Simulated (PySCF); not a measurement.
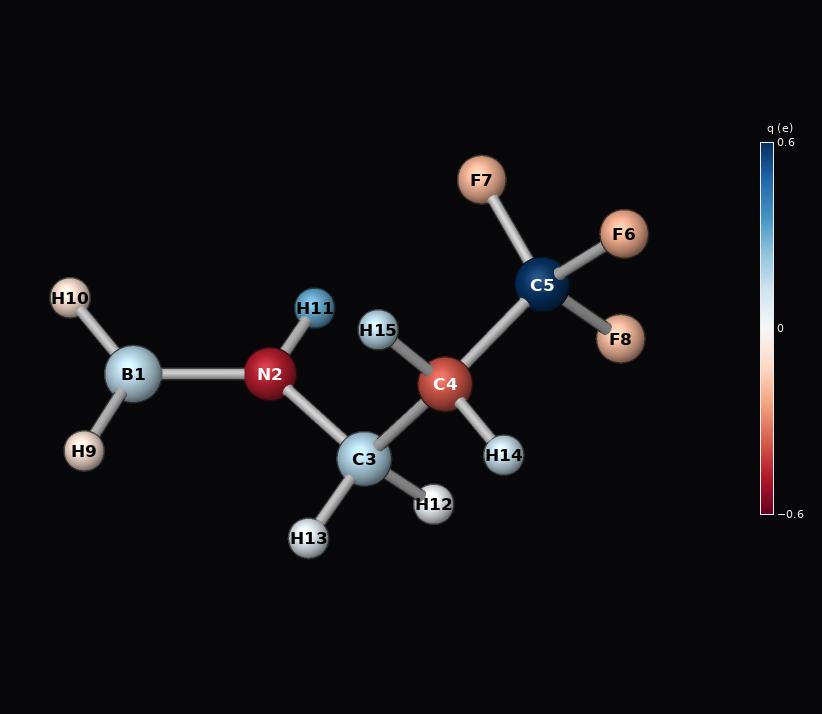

Atoms are coloured by their ESP-fitted charges. Computed geometry: GFN2-xTB optimisation. No frequency run is at hand to confirm it as a minimum. Method: PBE0/pcSseg-1, gas phase (PySCF 2.14.0).

Give the ESP-fitted charges atom by atom.

```json
{"atom": "B1", "value (e)": "0.16"}
{"atom": "N2", "value (e)": "−0.47"}
{"atom": "C3", "value (e)": "0.18"}
{"atom": "C4", "value (e)": "−0.38"}
{"atom": "C5", "value (e)": "0.59"}
{"atom": "F6", "value (e)": "−0.21"}
{"atom": "F7", "value (e)": "−0.20"}
{"atom": "F8", "value (e)": "−0.19"}
{"atom": "H9", "value (e)": "−0.08"}
{"atom": "H10", "value (e)": "−0.09"}
{"atom": "H11", "value (e)": "0.31"}
{"atom": "H12", "value (e)": "0.02"}
{"atom": "H13", "value (e)": "0.07"}
{"atom": "H14", "value (e)": "0.13"}
{"atom": "H15", "value (e)": "0.16"}
```

The geometry is semi-empirical. Around B such bond lengths and angles can be off by a tenth of an ångström or more and by several degrees, and values that hang on the shape move with them.

Run time: the PBE0/pcSseg-1 NMR shielding run behind this (15 atoms in its input) needed 15 s on one thread of AMD EPYC 9R45, with a peak memory of 0.76 GiB. The host was shared with other jobs.
